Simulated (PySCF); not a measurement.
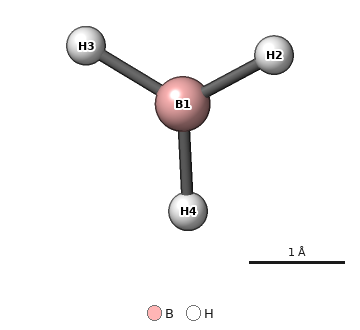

*The structure as given in the input (ball-and-stick view, seen at a tilt; atoms are numbered from 1 in the order of the input).*

Bond lengths as drawn: B–H 1.19 Å.

# Run report: BH$_{3}$, frequency calculation

BH$_{3}$, computed with RKS PBE0-D4/def2-TZVP, density fitting (PySCF 2.14.0).

The geometry comes from this level: PBE0-D4/def2-TZVP.

Log:
```
Vibrations: 1147.04 1189.74 1189.86 2556.66 2696.72 2697.22 cm⁻¹, zero-point energy 0.711499 eV
Total energy -722.906479 eV, <S^2> 0.0000
```

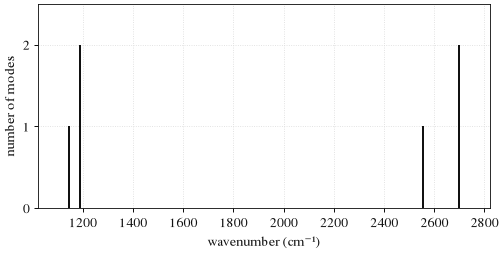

*Harmonic vibrational wavenumbers from the force constants; neighbouring modes closer than 7 cm⁻¹ are counted in one stick.*

6 modes from 1147 to 2697 cm⁻¹, none imaginary.

This output came from the following input.

Input file:
```python
import json, numpy as np
from pyscf import gto, scf, dft, mp, cc
EV, BOHR = 27.211386245988, 0.529177210903
mol = gto.M(atom="""
B -0.319267 -0.838602 -0.554864
H -0.679969 -0.199889 -1.496253
H 0.747392 -1.373504 -0.569821
H -1.025334 -0.942244 0.401532
""", basis="def2-tzvp", charge=0, spin=0, max_memory=8670, verbose=0)
def mean_field(mol, dm=None):
    mf = dft.RKS(mol, xc="pbe0").density_fit()
    mf.conv_tol = 1e-9; mf.grids.level = 4
    mf.kernel(dm0=dm)
    if not mf.converged: mf = mf.newton().run(mf.mo_coeff, mf.mo_occ)
    assert mf.converged
    return mf
def d4(mol):
    from pyscf.dispersion.dftd4 import DFTD4Dispersion
    real = gto.M(atom=[(mol.atom_pure_symbol(i), mol.atom_coord(i)) for i in range(4)], unit='B', charge=mol.charge, spin=None, basis='def2-svp', verbose=0)
    r = DFTD4Dispersion(real, xc="pbe0", atm=True).get_dispersion(grad=True); return r["energy"], r["gradient"]
def energy_and_gradient(mol, dm=None):
    mf = mean_field(mol, dm); e, g = d4(mol)
    return mf, (mf.e_tot + e) * EV, (mf.nuc_grad_method().kernel()[:4] + g) * EV / BOHR
out = {}
from pyscf.hessian import thermo
mf = mean_field(mol); n = mol.natm; h = mf.Hessian().kernel(); x0 = mol.atom_coords()
for i in range(n):
    for a in range(3):
        g = []
        for s in (1, -1):
            x = x0.copy(); x[i, a] += s * 0.005; g.append(d4(mol.set_geom_(x, unit='B', inplace=False))[1])
        h[i, :, a, :] += (g[0] - g[1]) / 0.01
for i in range(n): h[i, i] -= h[i].sum(0)  # translational sum rule: the analytic Hessian lacks the grid's response
w = thermo.harmonic_analysis(mol, h, imaginary_freq=False)['freq_wavenumber']; r = w[w > 0] * 1.239842e-4; T = [298.15, 498.15, 698.15, 898.15]
print("Vibrations: " + " ".join(f"{a:.2f}" for a in w) + f" cm⁻¹, zero-point energy {r.sum() / 2:.6f} eV")
A = [r.sum() / 2 + 8.617333e-5 * t * np.log(1 - np.exp(-r / 8.617333e-5 / t)).sum() for t in T]
out.update(energy=(mf.e_tot + d4(mol)[0]) * EV, converged=True, hessian=(h.transpose(0, 2, 1, 3).reshape(3 * n, -1) * EV / BOHR**2).round(5).tolist(), temperatures=T, free_energy=A)
out['s2'] = mf.spin_square()[0]; out['nelec'] = mol.nelec
print(f"Total energy {out['energy']:.6f} eV, <S^2> {out['s2']:.4f}")
json.dump(out, open("out.json", "w"), default=float)
```

Command:
```bash
OMP_NUM_THREADS=4 python run.py
```

Summary:

```csv
quantity,value
outcome,converged
total energy,−722.9065 eV
hardware,"4 threads of Intel Xeon, 31 GiB of memory available, shared host"
wall time,5.4 s (CPU time 17 s)
peak memory,0.71 GiB
```
